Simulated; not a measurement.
# Pair distributions of 73SiO₂–27K₂O (mol %) glass

A 73SiO₂–27K₂O (mol %) glass at 2.31 g/cm³. The cell comes from a melt at 4000 K, run with the pair potential of Pedone and co-workers (2006) and cooled to 300 K at 50 K/ps; the structure is a snapshot at 300 K. g(r) compares the number of pairs at each distance with that of a uniform spread of atoms, here smoothed by 0.05 Å.

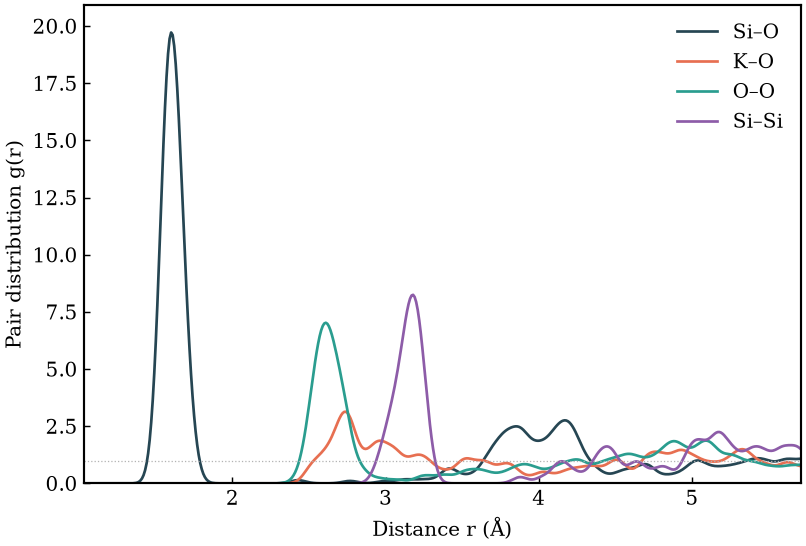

**Which pair of atoms stands closest, and where is its first peak?** Si–O, at 1.60 Å.

**How many O neighbours has a Si atom, and does the number depend on a cutoff?** The Si–O bonds average 1.62 Å, with a spread of 0.05 Å, and no Si–O pair lies between 1.75 and 2.42 Å, so neighbours can be counted without a choice of cutoff: every Si atom has four.

Values given without a source come from calculations.

Cost of the run (SCF, PBE, K8Si11O26, 90 atoms, k-mesh 1×1×1, cutoff 420 eV): 24 s of wall time on 4 threads of Arm Neoverse V1, shared host.
